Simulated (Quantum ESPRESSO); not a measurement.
# Ba2SeO (invented, CuAu-ordered zincblende type): deformation potentials from strained cells

Aim: how do the band edges of Ba2SeO (invented, CuAu-ordered zincblende type) move and split under small strains? The cell was relaxed beforehand at this level; its volume lies 16.2 % under that of the starting entry.

Method: DFT PBE, scalar-relativistic, plane waves, GBRV ultrasoft pseudopotentials, in Quantum ESPRESSO 7.5.

## Step 1: Starting point

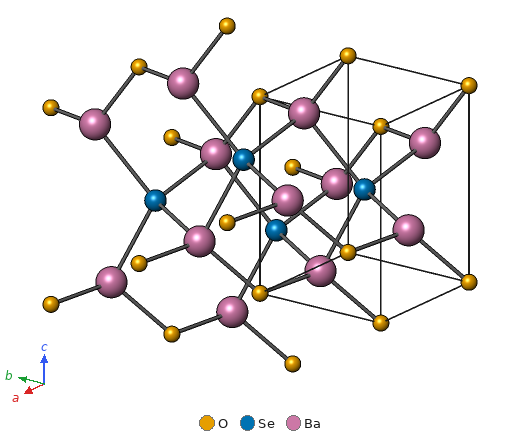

Start, viewed from a free direction; oxygen orange, selenium blue, barium pink. 2×2×1 cells are drawn. Some periodic images of atoms are drawn too.

## Step 2: Ground state

The self-consistent density of the unstrained cell, on which its band runs build.

The input, scf.in:

```
&CONTROL
  calculation = 'scf'
  prefix      = 'x'
  outdir      = './tmp'
  pseudo_dir  = './pseudo'
  tprnfor     = .true.
  tstress     = .true.
/
&SYSTEM
  ibrav       = 0
  nat         = 4
  ntyp        = 3
  ecutwfc     = 45.0
  ecutrho     = 270.0
  occupations = 'fixed'
  nbnd        = 18
/
&ELECTRONS
  conv_thr         = 1.0d-12
  mixing_beta      = 0.7
  electron_maxstep = 100
/
ATOMIC_SPECIES
 O      15.9990  O.upf
 Se     78.9710  Se.upf
 Ba    137.3270  Ba.upf
CELL_PARAMETERS angstrom
     4.685353978    0.000000000    0.000000000
     0.000000000    4.685353978    0.000000000
     0.000000000    0.000000000    6.542255405
ATOMIC_POSITIONS crystal
 O      0.000000000   0.000000000   0.000000000
 Se     0.500000000   0.500000000   0.500000000
 Ba     0.000000000   0.500000000   0.188431435
 Ba     0.500000000   0.000000000   0.811568565
K_POINTS automatic
 6 6 4 0 0 0
```

The run is started by

```console
$ OMP_NUM_THREADS=1 mpirun -n 4 pw.x -nk 4 -in scf.in > scf.out
```

The program printed:

```text
Program PWSCF v.7.5

     This program is part of the open-source Quantum ESPRESSO suite
     for quantum simulation of materials; please cite
         "P. Giannozzi et al., J. Phys.:Condens. Matter 21 395502 (2009);
         "P. Giannozzi et al., J. Phys.:Condens. Matter 29 465901 (2017);
         "P. Giannozzi et al., J. Chem. Phys. 152 154105 (2020);
     in publications or presentations arising from this work. More details at

     Message from routine setup:
[...]
Computing stress (Cartesian axis) and pressure

     negative rho (up, down):  1.703E-01 0.000E+00
          total   stress  (Ry/bohr**3)                   (kbar)     P=        0.14
   0.00000091   0.00000000   0.00000000            0.13        0.00        0.00
   0.00000000   0.00000091   0.00000000            0.00        0.13        0.00
   0.00000000   0.00000000   0.00000103            0.00        0.00        0.15

     Writing all to output data dir ./tmp/x.save/ :
     XML data file, charge density, pseudopotentials, collected wavefunctions

   JOB DONE.
[key lines of the parts left out:]
!    total energy              =    -216.92213104 Ry
convergence has been achieved in  16 iterations
```

It took 35 s on 4 MPI ranks of Arm Neoverse V1, shared host; peak memory 0.22 GiB.

Numbers from this step:

| Property | Result |
| --- | --- |
| free energy | -2951.3759 eV |
| energy per atom | -737.8440 eV |
| volume per atom | 35.90 Å³ |
| pressure | 0.01367 GPa |
| gap on the ground-state mesh | 1.832 eV |

At this level the gap is 1.83 eV on the k-mesh of the self-consistent run, which can miss the band edges.

## Step 3: Effective masses

The curvature is taken from levels at small steps around each extremum, in 13 directions and at two step lengths.

The input, bands.in:

```
&CONTROL
  verbosity = 'high'
  calculation = 'bands'
  prefix      = 'x'
  outdir      = './tmp'
  pseudo_dir  = './pseudo'
/
&SYSTEM
  nbnd = 26
  ibrav       = 0
  nat         = 4
  ntyp        = 3
  ecutwfc     = 45.0
  ecutrho     = 270.0
  occupations = 'fixed'
/
&ELECTRONS
  diago_full_acc = .true.
  diago_thr_init = 1.0d-9
  conv_thr         = 1.0d-12
  mixing_beta      = 0.7
  electron_maxstep = 100
/
ATOMIC_SPECIES
 O      15.9990  O.upf
 Se     78.9710  Se.upf
 Ba    137.3270  Ba.upf
CELL_PARAMETERS angstrom
     4.685353978    0.000000000    0.000000000
     0.000000000    4.685353978    0.000000000
     0.000000000    0.000000000    6.542255405
ATOMIC_POSITIONS crystal
 O      0.000000000   0.000000000   0.000000000
 Se     0.500000000   0.500000000   0.500000000
 Ba     0.000000000   0.500000000   0.188431435
 Ba     0.500000000   0.000000000   0.811568565
K_POINTS crystal
 159
   0.000000000  0.000000000  0.000000000 1
   0.005965578  0.000000000  0.000000000 1
   0.000000000  0.005965578  0.000000000 1
   0.000000000  0.000000000  0.008329858 1
   0.004218301  0.004218301  0.000000000 1
   0.004218301 -0.004218301  0.000000000 1
   0.004218301  0.000000000  0.005890099 1
   0.004218301  0.000000000 -0.005890099 1
      [... 151 more points cut here ...]
```

The run is started by

```console
$ OMP_NUM_THREADS=1 mpirun -n 4 pw.x -nk 4 -in bands.in > bands.out
```

The program printed:

```text
[banner, memory and clock lines left out]
Program PWSCF v.7.5

     Atomic positions and unit cell read from directory:
     ./tmp/x.save/

     Message from routine setup:
     using ibrav=0 with symmetry is DISCOURAGED, use correct ibrav instead

     G-vector sticks info

     bravais-lattice index     =            0
     lattice parameter (alat)  =       8.8540  a.u.
     unit-cell volume          =     969.1900 (a.u.)^3
     number of atoms/cell      =            4
     number of atomic types    =            3
     number of electrons       =        32.00
[...]
k = 0.0060 0.0000 0.0000 (  4911 PWs)   bands (ev):

[...]
11.4908  12.0152

          k = 0.0000 0.0060 0.0000 (  4911 PWs)   bands (ev):

[...]
11.4908  12.0156

          k = 0.0000 0.0000 0.0060 (  4911 PWs)   bands (ev):

[...]
11.4901  12.0161

     [... levels at further points cut ...]
          k = 0.4558-0.5344-0.0344 (  4934 PWs)   bands (ev):

[...]
-5.8690  -5.2223   3.1761   3.1915   4.0807   4.1959   4.2147   4.4481
     7.6364   8.1568   8.8309   8.8661  10.7151  10.8290  10.9954  11.7690
    11.7747  12.2538

     XML data file, pseudopotentials, collected wavefunctions
```

Wall time 94 s (4 MPI ranks); peak memory 0.17 GiB; 6.3 min of CPU time.

Numbers from this step:

* gap: 1.832 eV
* least direct gap at the extrema: 1.832 eV

Principal masses from central differences at 0.008 and 0.03 1/Å; none where several bands meet, where no mass tensor could be fitted or where the gap at the point is too small for a parabola; 0.04 and 0.08 1/Å away from Γ, extrapolated to zero step, since the plane-wave count jumps with k; further search points (duplicates, points on the flank of a listed extremum, points without a mass tensor) are left out. Band extrema:

```csv
band,point,k1,k2,k3,valleys in the zone,degeneracy,E - E_VBM (eV),direct gap there (eV),m1 (m_e),m2 (m_e),m3 (m_e),DOS mass of one valley (m_e),conductivity mass (m_e),non-parabolicity (1/eV)
conduction,Γ,0,0,0,1,1,1.832,1.832,0.319,0.476,0.476,0.416,0.409,-
valence,Γ,0,0,0,1,2,0,1.832,-,-,-,-,-,-
```

The refined gap is 1.832 eV, within a few meV of the value on the ground-state mesh. Spin–orbit coupling is left out, and with these heavy atoms it can move the edges and change the masses.

## Step 4: Ground state of the strained cell: uniform, +1 %

Uniform scaling of the cell gives the volume potentials and the stiffness against it.

The cell differs from the one that the last finished run ended in (a 4.685 → 4.732 Å, b 4.685 → 4.732 Å, c 6.542 → 6.608 Å).

The input, relax.in:

```
&CONTROL
  calculation   = 'relax'
  prefix        = 'x'
  outdir        = './tmp'
  pseudo_dir    = './pseudo'
  tprnfor       = .true.
  tstress       = .true.
  forc_conv_thr = 1.5d-04
  etot_conv_thr = 1.0d-06
  nstep         = 40
/
&SYSTEM
  ibrav       = 0
  nat         = 4
  ntyp        = 3
  ecutwfc     = 45.0
  ecutrho     = 270.0
  occupations = 'fixed'
  nbnd        = 18
/
&ELECTRONS
  conv_thr         = 1.0d-10
  mixing_beta      = 0.7
  electron_maxstep = 100
/
&IONS
/
ATOMIC_SPECIES
 O      15.9990  O.upf
 Se     78.9710  Se.upf
 Ba    137.3270  Ba.upf
CELL_PARAMETERS angstrom
     4.732207518    0.000000000    0.000000000
     0.000000000    4.732207518    0.000000000
     0.000000000    0.000000000    6.607677959
ATOMIC_POSITIONS crystal
 O      0.000000000   0.000000000   0.000000000
 Se     0.500000000   0.500000000   0.500000000
 Ba     0.000000000   0.500000000   0.188431435
 Ba     0.500000000   0.000000000   0.811568565
K_POINTS automatic
 4 4 4 0 0 0
```

The run is started by

```console
$ OMP_NUM_THREADS=1 mpirun -n 4 pw.x -nk 4 -in relax.in > relax.out
```

The program printed:

```text
[banner, memory and clock lines left out]
Program PWSCF v.7.5

     Message from routine setup:
     using ibrav=0 with symmetry is DISCOURAGED, use correct ibrav instead

     G-vector sticks info

     bravais-lattice index     =            0
     lattice parameter (alat)  =       8.9426  a.u.
     unit-cell volume          =     998.5574 (a.u.)^3
     number of atoms/cell      =            4
     number of atomic types    =            3
     number of electrons       =        32.00
[...]
bfgs converged in   6 scf cycles and   5 bfgs steps
     (criteria: energy <  1.0E-06 Ry, force <  1.5E-04 Ry/Bohr)

     End of BFGS Geometry Optimization

     Final energy             =    -216.9211626226 Ry

     File ./tmp/x.bfgs deleted, as requested
Begin final coordinates

ATOMIC_POSITIONS (crystal)
[...]
Ba               0.0000000000        0.5000000000        0.1893712724
Ba               0.5000000000        0.0000000000        0.8106287276
End final coordinates

     XML data file, charge density, pseudopotentials, collected wavefunctions
[key lines of the parts left out:]
!    total energy              =    -216.92116262 Ry
convergence has been achieved in   8 iterations
```

Run time: 90 s. Hardware: 4 MPI ranks; peak memory 0.23 GiB.

Step by step:

```csv
step,energy less that of the first step (eV),largest force (eV/Å)
1,0.0000,0.0409
2,-0.0001,0.0354
3,-0.0001,0.0292
4,-0.0002,0.0201
5,-0.0002,0.0064
6,-0.0003,0.0000
```

A gap read on the k-mesh alone can miss the band edges.

## Step 5: Strained cell: uniform, +1 %

The levels at the band extrema in this cell.

The input, bands.in:

```
&CONTROL
  verbosity = 'high'
  calculation   = 'bands'
  prefix        = 'x'
  outdir        = './tmp'
  pseudo_dir    = './pseudo'
/
&SYSTEM
  nbnd = 24
  ibrav       = 0
  nat         = 4
  ntyp        = 3
  ecutwfc     = 45.0
  ecutrho     = 270.0
  occupations = 'fixed'
/
&ELECTRONS
  diago_full_acc = .true.
  diago_thr_init = 1.0d-9
  conv_thr         = 1.0d-10
  mixing_beta      = 0.7
  electron_maxstep = 100
/
ATOMIC_SPECIES
 O      15.9990  O.upf
 Se     78.9710  Se.upf
 Ba    137.3270  Ba.upf
CELL_PARAMETERS angstrom
     4.732207518    0.000000000    0.000000000
     0.000000000    4.732207518    0.000000000
     0.000000000    0.000000000    6.607677959
ATOMIC_POSITIONS crystal
 O      0.000000000   0.000000000   0.000000000
 Se     0.500000000   0.500000000   0.500000000
 Ba     0.000000000   0.500000000   0.189371272
 Ba     0.500000000   0.000000000   0.810628728
K_POINTS crystal
 2
   0.000000000  0.000000000  0.000000000 1
   0.000000000  0.000000000  0.000000000 1
```

The run is started by

```console
$ OMP_NUM_THREADS=1 mpirun -n 4 pw.x -nk 4 -in bands.in > bands.out
```

The program printed:

```text
[banner, memory and clock lines left out]
Program PWSCF v.7.5

     Atomic positions and unit cell read from directory:
     ./tmp/x.save/

     Message from routine setup:
     using ibrav=0 with symmetry is DISCOURAGED, use correct ibrav instead

     Message from routine divide_et_impera:
     suboptimal parallelization: some nodes have no k-points

     G-vector sticks info

     bravais-lattice index     =            0
     lattice parameter (alat)  =       8.9426  a.u.
     unit-cell volume          =     998.5574 (a.u.)^3
     number of atoms/cell      =            4
[...]
End of band structure calculation

          k = 0.0000 0.0000 0.0000 (  5127 PWs)   bands (ev):

   -21.9121 -21.8255 -10.6898  -7.5086  -7.2948  -7.2948  -7.0209  -6.8986
    -6.8986  -5.5856   3.0502   3.3953   3.4607   3.4607   4.2723   4.2723
     6.0710   7.5181   8.3860   9.3336   9.8743   9.8743  10.4486  11.0663

          k = 0.0000 0.0000 0.0000 (  5127 PWs)   bands (ev):

   -21.9121 -21.8255 -10.6898  -7.5086  -7.2948  -7.2948  -7.0209  -6.8986
    -6.8986  -5.5856   3.0502   3.3953   3.4607   3.4607   4.2723   4.2723
     6.0710   7.5181   8.3860   9.3336   9.8743   9.8743  10.4486  11.0663

     XML data file, pseudopotentials, collected wavefunctions
```

Elapsed: 3.4 s, on 4 MPI ranks; peak memory 0.17 GiB; 13 s of CPU time.

From the highest filled level of the list; bands 1 to 16 are filled. Levels at the listed points:

```csv
k1,k2,k3,band 14 (eV),band 15 (eV),band 16 (eV),band 17 (eV),band 18 (eV),band 19 (eV)
0,0,0,-0.8116,0,0,1.799,3.246,4.114
0,0,0,-0.8116,0,0,1.799,3.246,4.114
```

## Step 6: Ground state of the strained cell: uniform, -1 %

The same strain reversed: the difference of the two runs gives the linear term.

The cell differs from the one that the last finished run ended in (a 4.732 → 4.639 Å, b 4.732 → 4.639 Å, c 6.608 → 6.477 Å).

Changes to relax.in since step 4:

```diff
@@ -32,5 +32,5 @@
 CELL_PARAMETERS angstrom
-     4.732207518    0.000000000    0.000000000
-     0.000000000    4.732207518    0.000000000
-     0.000000000    0.000000000    6.607677959
+     4.638500438    0.000000000    0.000000000
+     0.000000000    4.638500438    0.000000000
+     0.000000000    0.000000000    6.476832851
 ATOMIC_POSITIONS crystal
```

The run is started by

```console
$ OMP_NUM_THREADS=1 mpirun -n 4 pw.x -nk 4 -in relax.in > relax.out
```

The program printed:

```text
[banner, memory and clock lines left out]
Program PWSCF v.7.5

     Message from routine setup:
     using ibrav=0 with symmetry is DISCOURAGED, use correct ibrav instead

     G-vector sticks info

     bravais-lattice index     =            0
     lattice parameter (alat)  =       8.7655  a.u.
     unit-cell volume          =     940.4041 (a.u.)^3
     number of atoms/cell      =            4
     number of atomic types    =            3
     number of electrons       =        32.00
[...]
bfgs converged in   6 scf cycles and   5 bfgs steps
     (criteria: energy <  1.0E-06 Ry, force <  1.5E-04 Ry/Bohr)

     End of BFGS Geometry Optimization

     Final energy             =    -216.9209248440 Ry

     File ./tmp/x.bfgs deleted, as requested
Begin final coordinates

ATOMIC_POSITIONS (crystal)
[...]
Ba               0.0000000000        0.5000000000        0.1876995365
Ba               0.5000000000        0.0000000000        0.8123004635
End final coordinates

     XML data file, charge density, pseudopotentials, collected wavefunctions
[key lines of the parts left out:]
!    total energy              =    -216.92092484 Ry
convergence has been achieved in   6 iterations
```

Run time: 83 s. Hardware: 4 MPI ranks; peak memory 0.21 GiB; 5.5 min of CPU time.

Hardly anything moved in the relaxation; the energy changed by under 0.2 meV an atom.

## Step 7: Strained cell: uniform, -1 %

Changes to bands.in since step 5:

```diff
@@ -28,5 +28,5 @@
 CELL_PARAMETERS angstrom
-     4.732207518    0.000000000    0.000000000
-     0.000000000    4.732207518    0.000000000
-     0.000000000    0.000000000    6.607677959
+     4.638500438    0.000000000    0.000000000
+     0.000000000    4.638500438    0.000000000
+     0.000000000    0.000000000    6.476832851
 ATOMIC_POSITIONS crystal
@@ -34,4 +34,4 @@
  Se     0.500000000   0.500000000   0.500000000
- Ba     0.000000000   0.500000000   0.189371272
- Ba     0.500000000   0.000000000   0.810628728
+ Ba     0.000000000   0.500000000   0.187699536
+ Ba     0.500000000   0.000000000   0.812300464
 K_POINTS crystal
```

The run is started by

```console
$ OMP_NUM_THREADS=1 mpirun -n 4 pw.x -nk 4 -in bands.in > bands.out
```

The program printed:

```text
[banner, memory and clock lines left out]
Program PWSCF v.7.5

     Atomic positions and unit cell read from directory:
     ./tmp/x.save/

     Message from routine setup:
     using ibrav=0 with symmetry is DISCOURAGED, use correct ibrav instead

     Message from routine divide_et_impera:
     suboptimal parallelization: some nodes have no k-points

     G-vector sticks info

     bravais-lattice index     =            0
     lattice parameter (alat)  =       8.7655  a.u.
     unit-cell volume          =     940.4041 (a.u.)^3
     number of atoms/cell      =            4
[...]
End of band structure calculation

          k = 0.0000 0.0000 0.0000 (  4823 PWs)   bands (ev):

   -21.2612 -21.1430 -10.3659  -7.0080  -6.6824  -6.6824  -6.3609  -6.2380
    -6.2380  -4.9823   3.4193   3.7799   3.8482   3.8482   4.7830   4.7830
     6.6508   8.0445   8.9599   9.9326  10.5037  10.5037  11.1712  11.7653

          k = 0.0000 0.0000 0.0000 (  4823 PWs)   bands (ev):

   -21.2612 -21.1430 -10.3659  -7.0080  -6.6824  -6.6824  -6.3609  -6.2380
    -6.2380  -4.9823   3.4193   3.7799   3.8482   3.8482   4.7830   4.7830
     6.6508   8.0445   8.9599   9.9326  10.5037  10.5037  11.1712  11.7653

     XML data file, pseudopotentials, collected wavefunctions
```

The job ended after 3.1 s (4 MPI ranks; peak memory 0.16 GiB; 12 s of CPU time).

From the highest filled level of the list; bands 1 to 16 are filled. Levels at the listed points:

```csv
k1,k2,k3,band 14 (eV),band 15 (eV),band 16 (eV),band 17 (eV),band 18 (eV),band 19 (eV)
0,0,0,-0.9347,0,0,1.868,3.261,4.177
0,0,0,-0.9347,0,0,1.868,3.261,4.177
```

## Step 8: Ground state of the strained cell: along x, +1 %

A stretch along x gives the potentials and stresses for that axis.

The cell differs from the one that the last finished run ended in (a 4.639 → 4.732 Å, b 4.639 → 4.685 Å, c 6.477 → 6.542 Å).

Changes to relax.in since step 6:

```diff
@@ -32,5 +32,5 @@
 CELL_PARAMETERS angstrom
-     4.638500438    0.000000000    0.000000000
-     0.000000000    4.638500438    0.000000000
-     0.000000000    0.000000000    6.476832851
+     4.732207518    0.000000000    0.000000000
+     0.000000000    4.685353978    0.000000000
+     0.000000000    0.000000000    6.542255405
 ATOMIC_POSITIONS crystal
```

The run is started by

```console
$ OMP_NUM_THREADS=1 mpirun -n 4 pw.x -nk 4 -in relax.in > relax.out
```

The program printed:

```text
[banner, memory and clock lines left out]
Program PWSCF v.7.5

     Message from routine setup:
     using ibrav=0 with symmetry is DISCOURAGED, use correct ibrav instead

     G-vector sticks info

     bravais-lattice index     =            0
     lattice parameter (alat)  =       8.9426  a.u.
     unit-cell volume          =     978.8819 (a.u.)^3
     number of atoms/cell      =            4
     number of atomic types    =            3
     number of electrons       =        32.00
[...]
bfgs converged in   6 scf cycles and   5 bfgs steps
     (criteria: energy <  1.0E-06 Ry, force <  1.5E-04 Ry/Bohr)

     End of BFGS Geometry Optimization

     Final energy             =    -216.9219293437 Ry

     File ./tmp/x.bfgs deleted, as requested
Begin final coordinates

ATOMIC_POSITIONS (crystal)
[...]
Ba               0.0000000000        0.5000000000        0.1891616386
Ba               0.5000000000        0.0000000000        0.8124018448
End final coordinates

     XML data file, charge density, pseudopotentials, collected wavefunctions
[key lines of the parts left out:]
!    total energy              =    -216.92192934 Ry
convergence has been achieved in   6 iterations
```

The job ended after 1.8 min (4 MPI ranks; peak memory 0.23 GiB).

Step by step:

```csv
step,energy less that of the first step (eV),largest force (eV/Å)
1,0.0000,0.0468
2,-0.0001,0.0399
3,-0.0002,0.0324
4,-0.0003,0.0210
5,-0.0004,0.0042
6,-0.0004,0.0016
```

The relaxed structure:

```xyz
4
Lattice="4.7322 0.0000 0.0000 0.0000 4.6854 0.0000 0.0000 0.0000 6.5423" Properties=species:S:1:pos:R:3 pbc="T T T"
O     0.0000    0.0000   -0.0035
Se    2.3661    2.3427    3.2644
Ba    0.0000    2.3427    1.2375
Ba    2.3661    0.0000    5.3149
```

First to last step the energy falls by 0.000 eV; the largest move, 0.007 Å, is that of Se2.

(Continued in part 2 of 2.)

[Launcher and loader lines and one remark on files are left out of these logs.]

[Logs are printed without paths, hosts, clocks, repeated set-up lines and the standing remarks that a program may print on its own settings, such as how far it seeks lower states.]

[Hosts, paths, dates, database ids (printed as entryN), source tags and the programs' standing remarks are cut or masked in the printed files.]
